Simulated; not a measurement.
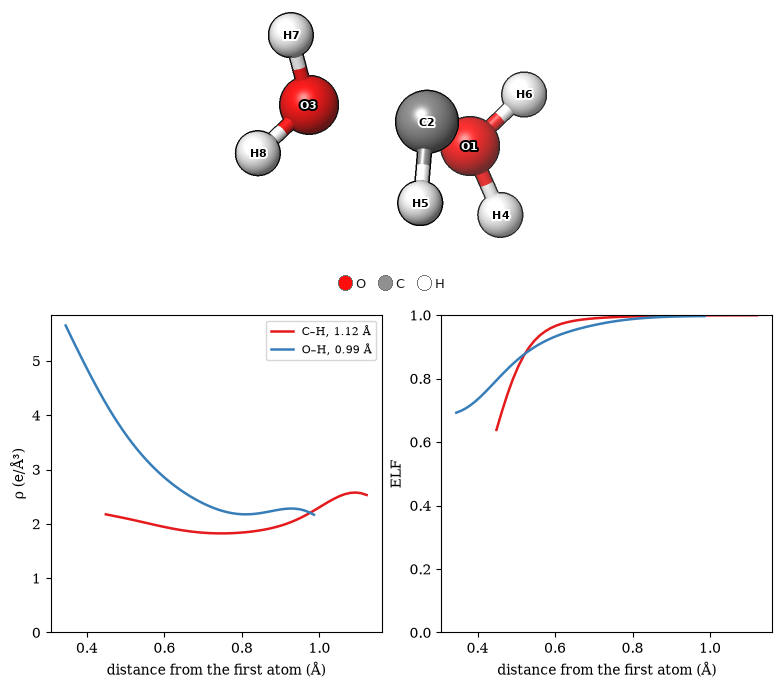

*CH5O2 (charge +1). Total electron density and electron localisation function along straight lines between neighbouring atoms. The curves leave out the atomic cores. The structure is drawn too.*

Computed with RKS PBE/cc-pVDZ.

Input

```
crystal:
  periodic: [false, false, false]
  atoms:
    - { symbol: O, position_ang: [-1.2961, 0.51315, -0.32601] }
    - { symbol: C, position_ang: [-6.0e-05, 0.55962, -0.1907] }
    - { symbol: O, position_ang: [0.44109, -0.67728, 0.77586] }
    - { symbol: H, position_ang: [-1.64047, -0.01609, -1.06458] }
    - { symbol: H, position_ang: [0.62402, 0.42683, -1.08161] }
    - { symbol: H, position_ang: [-1.48198, 1.15026, 0.40859] }
    - { symbol: H, position_ang: [1.38807, -0.65274, 1.01758] }
    - { symbol: H, position_ang: [0.18349, -1.55685, 0.43137] }
total_charge: 1
basis:
  gaussian: { orbitals: cc-pVDZ }
hamiltonian:
  xc: pbe
relax:
  f_tol: 0.02
  max_steps: 50
output:
  orbitals: {}
```

Launched as:

```sh
dft run input.yaml --threads 1 --pin off --max-ram 2048MiB --backend cpu --events-out ev --progress --plain --runs-dir out
```

The fields are those of the relaxed geometry.

### Compare the contacts.

C–H (1.12 Å): the density is about 2 e/Å³ at the midpoint; the ELF climbs to about 1 towards the hydrogen, as it does in any bond to H: a covalent bond by its length.
O–H (0.99 Å): the density is about 3.7 e/Å³ at the midpoint; the ELF climbs to about 1 towards the hydrogen; an ordinary covalent bond to hydrogen.

Timing: the PBE/cc-pVDZ relaxation behind this (8 atoms in its input) needed 12 s of wall time on one thread of Arm Neoverse V2. The host was shared with other jobs. The program was a development build.
